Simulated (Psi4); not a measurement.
# TD-wB97X/cc-pVDZ (save jk yes, sweep point 2) run of BH2Cl (SMILES BCl)

We compute the vertical excitations of BH2Cl. 

The calculation is run with Psi4 1.11.

3 further runs of the same task are left out: 3 set aside as unsound or not needed.

**1. The structure to begin with**

BH2Cl: 4 atoms, total charge 0, spin state singlet. As SMILES, `BCl`. The coordinates come from a PBE0-D4/def2-TZVP relaxation.

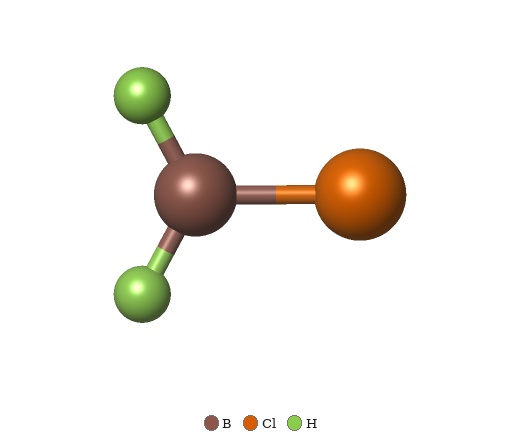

The structure, seen from a chosen angle (boron brown, chlorine orange, hydrogen green).

**2. The vertical excitations at TD-wB97X/cc-pVDZ (save jk yes, sweep point 2)**

bclh2.py reads:

```python
import psi4

psi4.set_memory('1600 MB')
psi4.set_num_threads(1)
psi4.core.set_output_file('psi4.out', False)

geom = psi4.geometry("""
B     -0.116700     0.021700    -0.075300
Cl     1.365000    -0.395300     0.721200
H     -1.106200    -0.559500     0.240400
H     -0.086600     0.872800    -0.906600
symmetry c1
""")

psi4.set_options({
    'basis': 'cc-pVDZ',
    'puream': True,
    'scf_type': 'pk',
    'dft_radial_points': 99,
    'dft_spherical_points': 590,
    'save_jk': True,
})

from psi4.driver.procrouting.response.scf_response import tdscf_excitations
E, wfn = psi4.energy('WB97X', return_wfn=True)
states = tdscf_excitations(wfn, states=2, tda=False)
for k, s in enumerate(states, 1):
    print(f"root {k}: {s['EXCITATION ENERGY'] * 27.211386:.4f} eV  f = {s['OSCILLATOR STRENGTH (LEN)']:.4f}  {s['SYMMETRY']}")
print('E =', round(E, 9))
```

Run with:

```
$ python bclh2.py
```

psi4.out:

```text
=> Loading Basis Set <=

    Name: CC-PVDZ
    Role: ORBITAL
    Keyword: BASIS

         ---------------------------------------------------------
                                   SCF
                              RKS Reference
                        1 Threads,   1525 MiB Core
         ---------------------------------------------------------

  ==> Geometry <==

    Molecular point group: c1
    Full point group: C1

    Geometry (in Angstrom), charge = 0, multiplicity = 1:

       Center              X                  Y                   Z               Mass
    ------------   -----------------  -----------------  -----------------  -----------------
         B           -1.059437533488     0.298163453928    -0.569512144441    11.009305360000
         CL           0.422262466512    -0.118836546072     0.226987855559    34.968852682000
         H           -2.048937533488    -0.283036546072    -0.253812144441     1.007825032230
         H           -1.029337533488     1.149263453928    -1.400812144441     1.007825032230

  Running in c1 symmetry.

  Rotational constants: A =      7.59155  B =      0.52730  C =      0.49305 [cm^-1]
  Rotational constants: A = 227588.80103  B =  15807.98985  C =  14781.30193 [MHz]
  Nuclear repulsion =   37.783015982108225

  Charge       = 0
  Multiplicity = 1
  Electrons    = 24
  Nalpha       = 12
  Nbeta        = 12

  ==> Algorithm <==

  SCF Algorithm Type is PK.
  DIIS enabled.
  MOM disabled.
  Fractional occupation disabled.
  Guess Type is SAD.
  Energy threshold   = 1.00e-06
  Density threshold  = 1.00e-06
  Integral threshold = 1.00e-12

  ==> Primary Basis <==

  Basis Set: CC-PVDZ
    Blend: CC-PVDZ
    Number of shells: 20
    Number of basis functions: 42
    Number of Cartesian functions: 44
    Spherical Harmonics?: true
    Max angular momentum: 2

  ==> DFT Potential <==

   => LibXC <=

    Version 7.1.2

   => Composite Functional: WB97X <=

    wB97X Hyb-GGA Exchange-Correlation Functional

    Deriv               =              1
    GGA                 =           TRUE
    Meta                =          FALSE

    Exchange Hybrid     =           TRUE
    MP2 Hybrid          =          FALSE

   => Exchange-Correlation Functionals <=

    1.0000   wB97X range-separated functional

   => Exact (HF) Exchange <=

    0.8423            HF,LR [omega = 0.3000]
    0.1577               HF

   => LibXC Density Thresholds  <==

    XC_HYB_GGA_XC_WB97X:  1.00E-14

   => Molecular Quadrature <=

    Radial Scheme          =       TREUTLER
    Pruning Scheme         =           NONE
    Nuclear Scheme         =       TREUTLER

    Blocking Scheme        =         OCTREE
    BS radius alpha        =              1
    Pruning alpha          =              1
    Radial Points          =             99
    Spherical Points       =            590
    Total Points           =         221681
    Total Blocks           =           1673
    Max Points             =            256
    Max Functions          =             42
    Weights Tolerance      =       1.00E-15

  ==> Integral Setup <==

  Using in-core PK algorithm.
   Calculation information:
      Number of atoms:                   4
      Number of AO shells:              20
      Number of primitives:             82
      Number of atomic orbitals:        44
      Number of basis functions:        42

      Integral cutoff                 1.00e-12
      Number of threads:                 1

  Performing in-core PK
  Using 1224468 doubles for integral storage.
  We computed 22155 shell quartets total.
  Whereas there are 22155 unique shell quartets.

  Computing range-separated integrals for PK
  We computed 22155 wK shell quartets total.
  Whereas there are 22155 wK unique shell quartets.

  ==> DiskJK: Disk-Based J/K Matrices <==

    J tasked:                  Yes
    K tasked:                  Yes
    wK tasked:                 Yes
    Omega:               3.000E-01
    Memory [MiB]:              877
    Schwarz Cutoff:          1E-12

  Cached 100.0% of DFT collocation blocks in 0.261 [GiB].

  Minimum eigenvalue in the overlap matrix is 1.5071906008E-02.
  Reciprocal condition number of the overlap matrix is 3.8606692047E-03.
    Using symmetric orthogonalization.

  ==> Pre-Iterations <==

  SCF Guess: Superposition of Atomic Densities via on-the-fly atomic UHF (no occupation information).

   -------------------------
    Irrep   Nso     Nmo
   -------------------------
     A         42      42
   -------------------------
    Total      42      42
   -------------------------

  ==> Iterations <==

                        Total Energy        Delta E     RMS |[F,P]|

   @RKS iter SAD:  -485.79675599533675   -4.85797e+02   0.00000e+00
   @RKS iter   1:  -486.25150183493855   -4.54746e-01   2.50480e-03 DIIS/ADIIS
   @RKS iter   2:  -486.25868802696840   -7.18619e-03   7.21943e-04 DIIS/ADIIS
   @RKS iter   3:  -486.25928634396234   -5.98317e-04   1.87906e-04 DIIS/ADIIS
   @RKS iter   4:  -486.25935528473610   -6.89408e-05   4.26081e-05 DIIS
   @RKS iter   5:  -486.25936209102844   -6.80629e-06   1.22408e-05 DIIS
   @RKS iter   6:  -486.25936262950574   -5.38477e-07   3.86095e-06 DIIS
   @RKS iter   7:  -486.25936266837385   -3.88681e-08   1.52597e-06 DIIS
   @RKS iter   8:  -486.25936267254349   -4.16964e-09   1.33972e-07 DIIS
  Energy and wave function converged.

  ==> Post-Iterations <==

   Electrons on quadrature grid:
      Ntotal   =   23.9999998755 ; deviation = -1.245e-07

    Orbital Energies [Eh]
    ---------------------

    Doubly Occupied:

       1A   -101.519234     2A     -9.558230     3A     -7.316970
       4A     -7.312741     5A     -7.309381     6A     -6.913960
       7A     -0.976733     8A     -0.639933     9A     -0.517807
      10A     -0.504228    11A     -0.460876    12A     -0.404061

    Virtual:

      13A      0.023923    14A      0.182137    15A      0.210155
      16A      0.270851    17A      0.342558    18A      0.345336
      19A      0.397483    20A      0.408707    21A      0.577412
      22A      0.591273    23A      0.637945    24A      0.692648
      25A      0.700055    26A      0.711716    27A      0.788932
      28A      0.807587    29A      0.873035    30A      0.947066
      31A      0.973113    32A      1.094144    33A      1.177805
      34A      1.249264    35A      1.270088    36A      1.438518
      37A      1.669523    38A      1.809407    39A      1.877705
      40A      2.081208    41A      2.388567    42A      2.394319

    Final Occupation by Irrep:
              A
    DOCC [    12 ]
    NA   [    12 ]
    NB   [    12 ]

  @RKS Final Energy:  -486.25936267254349

   => Energetics <=

    Nuclear Repulsion Energy =             37.7830159821082248
    One-Electron Energy =                -744.4214623888707365
    Two-Electron Energy =                 245.1428391942806968
    DFT Exchange-Correlation Energy =     -24.7637554600615957
    Empirical Dispersion Energy =           0.0000000000000000
    VV10 Nonlocal Energy =                  0.0000000000000000
    Total Energy =                       -486.2593626725434888

Computation Completed

Properties will be evaluated at   0.000000,   0.000000,   0.000000 [a0]

Properties computed using the SCF density matrix

 Multipole Moments:

 ------------------------------------------------------------------------------------
     Multipole            Electronic (a.u.)      Nuclear  (a.u.)        Total (a.u.)
 ------------------------------------------------------------------------------------

 L = 1.  Multiply by 2.5417464519 to convert [e a0] to [Debye]
 Dipole X            :          2.0338934           -2.2620037           -0.2281103
 Dipole Y            :         -0.5722638            0.6365030            0.0642392
 Dipole Z            :          1.0931642           -1.2158337           -0.1226695
 Magnitude           :                                                    0.2668497

 ------------------------------------------------------------------------------------

	total time  =         13 seconds =       0.22 minutes

******************************************************************************************
**********                               WARNING                                **********
**********       The names of excited state variables changed between 1.5       **********
**********     and 1.6. For a quick solution, remove the symmetry specifier     **********
**********   from the variable name. For full details, see 'Notes on Psivars'   **********
**********                        in the documentation.                         **********
******************************************************************************************

         ---------------------------------------------------------
                         TDSCF excitation energies
         ---------------------------------------------------------

  ==> Options <==

     Residual threshold  : 1.0000e-04
     Initial guess       : denominators
     Reference           : RHF
     Solver type         : RPA (Hamiltonian)

  ==> Requested Excitations <==

      2 singlet states with A symmetry

  ==> Seeking the lowest 2 singlet states with A symmetry

                        Generalized Hamiltonian Solver

  ==> Options <==

    Max number of iterations        = 60
    Eigenvector tolerance           = 1.0000e-04
    Max number of expansion vectors = 400

  => Iterations <=
                              Max[D[value]]     Max[|R|]   # vectors
  HamiltonianSolver iter   1:   2.95643e-01  1.45916e-01      8
  HamiltonianSolver iter   2:   6.86311e-03  2.59110e-02     12
  HamiltonianSolver iter   3:   1.53381e-04  4.90688e-03     16
  HamiltonianSolver iter   4:   6.37129e-06  1.11032e-03     20
  HamiltonianSolver iter   5:   1.16603e-07  2.11249e-04     24
  HamiltonianSolver iter   6:   4.14439e-09  2.09809e-05     26      Converged

******************************************************************************************
**********                               WARNING                                **********
**********  Length-gauge rotatory strengths are **NOT** gauge-origin invariant  **********
******************************************************************************************

                                    Excitation Energy         Total Energy        Oscillator Strength             Rotatory Strength
     #   Sym: GS->ES (Trans)        au              eV              au          au (length)    au (velocity)    au (length)    au (velocity)
    ---- -------------------- --------------- --------------- --------------- --------------- --------------- --------------- ---------------
     1        A->A (1 A)       0.19420         5.28451        -486.06516       0.0000          0.0000         -0.0000          0.0000
     2        A->A (1 A)       0.28862         7.85376        -485.97074       0.0090          0.0092         -0.0000         -0.0000

Contributing excitations and de-excitations
Only contributions with abs(coeff) > 1.00e-01 will be printed:

Excited State    1 (1 A):   0.19420 au   234.62 nm f = 0.0000
  Sums of squares: Xssq =  1.000650e+00; Yssq =  6.504627e-04; Xssq - Yssq =  1.000000e+00
      9a  ->  13a    -0.120014 ( 1.440%)
     12a  ->  13a    -0.989931 (97.996%)

Excited State    2 (1 A):   0.28862 au   157.87 nm f = 0.0090
  Sums of squares: Xssq =  1.001604e+00; Yssq =  1.603980e-03; Xssq - Yssq =  1.000000e+00
     10a  ->  13a    -0.994598 (98.923%)

******************************************************************************************
**********                               WARNING                                **********
**********       The names of excited state variables changed between 1.5       **********
**********     and 1.6. For a quick solution, remove the symmetry specifier     **********
**********   from the variable name. For full details, see 'Notes on Psivars'   **********
**********                        in the documentation.                         **********
******************************************************************************************
```

The script printed:

```text
root 1: 5.2845 eV  f = 0.0000  A
root 2: 7.8538 eV  f = 0.0090  A
E = -486.259362673
```

It took 30 s on 1 thread of Intel Xeon at 2.50GHz (Skylake/Cascade Lake), shared host; peak memory 0.58 GiB.

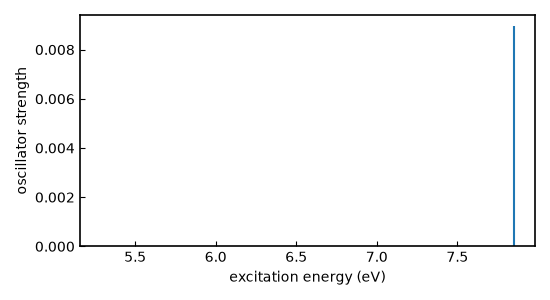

Vertical excitations as sticks.

The roots found:

| excited state | energy (eV) | strength | label |
| --- | --- | --- | --- |
| 1 | 5.285 | 0.0000 | A 1 |
| 2 | 7.854 | 0.0090 | A 1 |

**3. Results**

Level: TD-wB97X/cc-pVDZ (save jk yes, sweep point 2).

| quantity | value |
| --- | --- |
| ground-state or mean-field energy | -486.25936 Eh |
| dipole moment (wB97X Kohn–Sham density) | 0.68 D |
| HOMO energy (wB97X Kohn–Sham orbitals) | -11.00 eV |
| LUMO energy (wB97X Kohn–Sham orbitals) | 0.65 eV |
| HOMO–LUMO gap (wB97X Kohn–Sham orbitals) | 11.65 eV |
| lowest excitation energy | 5.28 eV |
